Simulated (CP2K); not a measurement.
# CH2AlN (SMILES N#[C][AlH2]) at 3 levels

Wanted: a comparison of 3 runs (AM1, PM6, GFN1-xTB) of CH2AlN. 

The results are computed with CP2K 2026.2.

5 further runs of the same task are left out: 4 that didn't finish, 1 set aside as unsound or not needed. Runs told in other sessions of the task aren't counted.

### Step 1. Starting point

The species is CH2AlN (5 atoms), meant as a singlet with charge 0. As SMILES, `N#[C][AlH2]`. The C2–Al3 distance was set to 4.263 Å, away from the relaxed value. At this shape a bond of the SMILES string is far longer than usual.

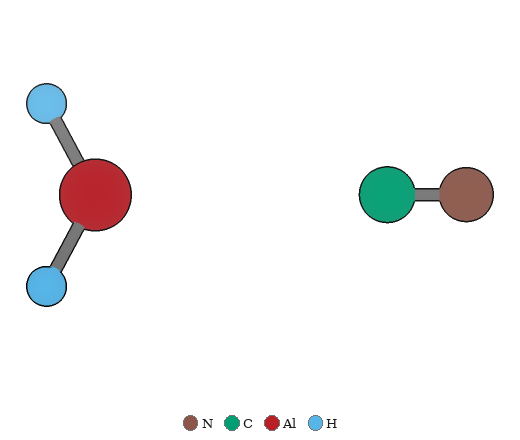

Viewed from a chosen angle; nitrogen brown, carbon teal, aluminium red, hydrogen blue.

### Step 2. A single-point energy at AM1 (run 1)

Contents of molecule.xyz:

```xyz
5

N      2.727972    -2.651593     2.769872
C      2.059872    -2.003593     2.087472
Al    -0.407200     0.390000    -0.434600
H     -1.629700    -0.322900    -1.120200
H     -0.009700     1.903200    -0.592600
```

Contents of gas.inp:

```
&GLOBAL
   PROJECT gas
   RUN_TYPE ENERGY
   PRINT_LEVEL MEDIUM
&END GLOBAL

&FORCE_EVAL
   METHOD Quickstep
   &DFT
      &QS
         METHOD AM1
         EPS_DEFAULT 1.0E-10
         &SE
            &COULOMB
               CUTOFF [angstrom] 50
               RC_RANGE [angstrom] 0
            &END COULOMB
            &EXCHANGE
               CUTOFF [angstrom] 50
               RC_RANGE [angstrom] 0
            &END EXCHANGE
         &END SE
      &END QS
      &POISSON
         PERIODIC NONE
         POISSON_SOLVER ANALYTIC
      &END POISSON
      &SCF
         SCF_GUESS ATOMIC
         EPS_SCF 1.0E-07
         MAX_SCF 50
         &OT
            MINIMIZER DIIS
            PRECONDITIONER FULL_ALL
         &END OT
         &OUTER_SCF
            EPS_SCF 1.0E-07
            MAX_SCF 8
         &END OUTER_SCF
      &END SCF
      &PRINT
         &MOMENTS
            PERIODIC F
            REFERENCE COM
            MAX_MOMENT 1
         &END MOMENTS
         &MO_CUBES
            NLUMO 5
            NHOMO -1
            WRITE_CUBE F
         &END MO_CUBES
         &HIRSHFELD OFF
         &END HIRSHFELD
      &END PRINT
   &END DFT
   &SUBSYS
      &CELL
         ABC 12.4 12.6 11.9
         PERIODIC NONE
      &END CELL
      &TOPOLOGY
         COORD_FILE_NAME molecule.xyz
         COORD_FILE_FORMAT XYZ
         &CENTER_COORDINATES
         &END CENTER_COORDINATES
      &END TOPOLOGY
   &END SUBSYS
&END FORCE_EVAL
```

On the command line:

```sh
$ OMP_NUM_THREADS=1 cp2k.psmp -i gas.inp > gas.out 2>&1
```

Log:

```text
CP2K| version string:                                       CP2K version 2026.2
[...]
 GLOBAL| Method name                                                        CP2K
[...]
 GLOBAL| Run type                                                         ENERGY
[...]
                             - Atoms:                                          5
[...]
                             - Spherical basis functions:                     14
[...]
 Number of electrons:                                                         14
[...]
     1 OT DIIS     0.15E+00    0.0     0.37954348       -12.5773584363 -1.26E+01
[...]
    34 OT DIIS     0.15E+00    0.0     0.00000004       -14.8664093956  6.31E-13
  *** SCF run converged in    34 steps ***
  Core-core repulsion energy [eV]:                            362.78350081591321
  Core Hamiltonian energy [eV]:                              -639.77063783169501
  Two-electron integral energy [eV]:                         -255.09687123224418
  Electronic energy [eV]:                                    -767.31907344781712
  Total energy [eV]:                                         -404.53557263190390
  Atomic reference energy [eV]:                               412.71356571018049
  Heat of formation [kcal/mol]:                               188.58901549240963
[...]
 SE_DIPOLE| Moment [Debye]          7.84665677      -7.61281660       8.02067295
 SE_DIPOLE| Derivative [a.u.]       0.00000000       0.00000000       0.00000000
 *** WARNING in qs_scf_post_se.F:140 :: Printing of MO cube files not ***
 *** implemented for Semi-Empirical method.                           ***
 ENERGY| Total FORCE_EVAL ( QS ) energy [hartree]            -14.866409395582258
[...]
```

Wall time 1.4 s (1 thread of Intel Xeon 6975P-C (Granite Rapids), shared host); peak memory 0.19 GiB.

### Step 3. A single-point energy at PM6 (run 2)

Contents of molecule.inp:

```
&GLOBAL
   PROJECT molecule
   RUN_TYPE ENERGY
   PRINT_LEVEL MEDIUM
&END GLOBAL

&FORCE_EVAL
   METHOD QUICKSTEP
   &DFT
      CHARGE 0
      MULTIPLICITY 1
      # Quickstep
      &QS
         METHOD PM6
         EPS_DEFAULT 1.0E-10
         &SE
            &COULOMB
               CUTOFF [angstrom] 50
               RC_RANGE [angstrom] 0
            &END COULOMB
            &EXCHANGE
               CUTOFF [angstrom] 50
               RC_RANGE [angstrom] 0
            &END EXCHANGE
         &END SE
      &END QS
      &POISSON
         PERIODIC NONE
         POISSON_SOLVER ANALYTIC
      &END POISSON
      # self-consistent field
      &SCF
         SCF_GUESS ATOMIC
         EPS_SCF 1.0E-06
         MAX_SCF 40
         &OT ON
            MINIMIZER DIIS
            PRECONDITIONER FULL_ALL
         &END OT
         &OUTER_SCF
            EPS_SCF 1.0E-06
            MAX_SCF 8
         &END OUTER_SCF
      &END SCF
      # extra output
      &PRINT
         &MOMENTS
            PERIODIC F
            REFERENCE COM
            MAX_MOMENT 1
         &END MOMENTS
         &MO_CUBES
            NLUMO 3
            NHOMO -1
            WRITE_CUBE F
         &END MO_CUBES
         &HIRSHFELD OFF
         &END HIRSHFELD
      &END PRINT
   &END DFT
   &SUBSYS
      # box in angstrom
      &CELL
         ABC [angstrom] 14.4 14.6 13.9
         PERIODIC NONE
      &END CELL
      &COORD
         SCALED T
         N    0.65130806   0.34401394   0.63993065
         C    0.60491222   0.38839750   0.59083712
         Al   0.43358778   0.55234223   0.40939309
         H    0.34869194   0.50351346   0.36006935
         H    0.46119194   0.65598606   0.39802619
      &END COORD
   &END SUBSYS
&END FORCE_EVAL
```

On the command line:

```sh
$ OMP_NUM_THREADS=1 cp2k.psmp molecule.inp > molecule.out
```

Log:

```text
CP2K| version string:                                       CP2K version 2026.2
[...]
 GLOBAL| Method name                                                        CP2K
[...]
 GLOBAL| Run type                                                         ENERGY
[...]
                             - Atoms:                                          5
[...]
                             - Spherical basis functions:                     19
[...]
 Number of electrons:                                                         14
[...]
     1 OT DIIS     0.15E+00    0.0     0.54839788       -10.9382117114 -1.09E+01
[...]
    15 OT DIIS     0.15E+00    0.0     0.00000079       -13.6277859860 -4.57E-11
  *** SCF run converged in    15 steps ***
  Core-core repulsion energy [eV]:                            368.00050725541314
  Core Hamiltonian energy [eV]:                              -600.20920525197585
  Two-electron integral energy [eV]:                         -277.24443516861675
  Electronic energy [eV]:                                    -738.83142283628422
  Total energy [eV]:                                         -370.83091558087108
  Atomic reference energy [eV]:                               380.98532521018052
  Heat of formation [kcal/mol]:                               234.16626751433679
[...]
 SE_DIPOLE| Moment [Debye]          9.53580162      -9.25149528       9.74719442
 SE_DIPOLE| Derivative [a.u.]       0.00000000       0.00000000       0.00000000
 *** WARNING in qs_scf_post_se.F:140 :: Printing of MO cube files not ***
 *** implemented for Semi-Empirical method.                           ***
 ENERGY| Total FORCE_EVAL ( QS ) energy [hartree]            -13.627785986030375
[...]
```

Run time: 1.1 s. Hardware: 1 thread of Intel Xeon 6975P-C (Granite Rapids), shared host; peak memory 0.19 GiB.

### Step 4. A single-point energy at GFN1-xTB (run 3)

Contents of job.inp:

```
&GLOBAL
  PROJECT job
  RUN_TYPE ENERGY
  PRINT_LEVEL MEDIUM
&END

&FORCE_EVAL
  METHOD Quickstep
  &DFT
    CHARGE 0
    MULTIPLICITY 1
    &QS
      METHOD XTB
      EPS_DEFAULT 1.0E-10
      &XTB
        GFN_TYPE 1
        CHECK_ATOMIC_CHARGES F
      &END
    &END
    &POISSON
      PERIODIC NONE
      POISSON_SOLVER ANALYTIC
    &END
    &SCF
      SCF_GUESS ATOMIC
      EPS_SCF 1.0E-06
      MAX_SCF 30
      &OT ON
        MINIMIZER CG
        PRECONDITIONER FULL_ALL
      &END
      &OUTER_SCF
        EPS_SCF 1.0E-06
        MAX_SCF 8
      &END
    &END
    &PRINT
      &MOMENTS
        PERIODIC F
        REFERENCE COM
        MAX_MOMENT 1
      &END
      &MO_CUBES
        NLUMO 3
        NHOMO -1
        WRITE_CUBE F
      &END
      &HIRSHFELD OFF
      &END
    &END
  &END
  &SUBSYS
    &CELL
      ABC [angstrom] 16.4 16.6 15.9
      PERIODIC NONE
    &END
    &COORD
      N      2.727972    -2.651593     2.769872
      C      2.059872    -2.003593     2.087472
      Al    -0.407200     0.390000    -0.434600
      H     -1.629700    -0.322900    -1.120200
      H     -0.009700     1.903200    -0.592600
    &END
    &TOPOLOGY
      &CENTER_COORDINATES
      &END
    &END
  &END
&END
```

On the command line:

```sh
$ OMP_NUM_THREADS=1 cp2k.psmp -i job.inp -o job.out
```

Log:

```text
CP2K| version string:                                       CP2K version 2026.2
[...]
 GLOBAL| Method name                                                        CP2K
[...]
 GLOBAL| Run type                                                         ENERGY
[...]
                             - Atoms:                                          5
[...]
                             - Spherical basis functions:                     21
[...]
 Number of electrons:                                                         14
[...]
     1 OT CG       0.15E+00    0.0     0.16665478        -7.2644272544 -7.26E+00
[...]
    21 OT CG       0.71E-01    0.0     0.00000075        -7.4556301486 -7.17E-12
  *** SCF run converged in    21 steps ***
[...]
 TB_DIPOLE| Moment [Debye]         -3.74862875       3.63674854      -3.83126441
 TB_DIPOLE| Derivative [a.u.]       0.00000000       0.00000000       0.00000000
[...]
 ENERGY| Total FORCE_EVAL ( QS ) energy [hartree]             -7.455630148588503
[...]
```

Wall time 0.94 s (1 thread of Intel Xeon 6975P-C (Granite Rapids), shared host); peak memory 0.2 GiB.

### Step 5. Overview of the runs

```
run     level  SCF convergence threshold  iteration cap  energy (Eh)  dipole moment (D)  heat of formation (kcal/mol)  wall time
  1       AM1                      1e-07             50   -14.866409              13.56                         188.6      1.4 s
  2       PM6                      1e-06             40   -13.627786              16.48                         234.2      1.1 s
  3  GFN1-xTB                      1e-06             30    -7.455630               6.48                             –     0.94 s
```

### Step 6. What came out

| quantity | value |
| --- | --- |
| run 3: total energy | -7.45563 Eh |
| run 3: dipole moment (from atomic charges alone) | 6.48 D |
| run 3: HOMO energy | -10.30 eV |
| run 3: dispersion energy | -2.24 kJ/mol |

**Reading.** The dipole moment (its size) runs from 6.48 D (GFN1-xTB) to 16.48 D (PM6). Some of these are taken from atomic charges alone. In all runs a closed-shell determinant meets a far-stretched bond; if it breaks into open shells, such a determinant describes it badly, and no broken-symmetry solution was shown. Force-field and semi-empirical energies have zeros of their own, so their totals don't compare. All runs together took 3.4 s, the longest 1.4 s.
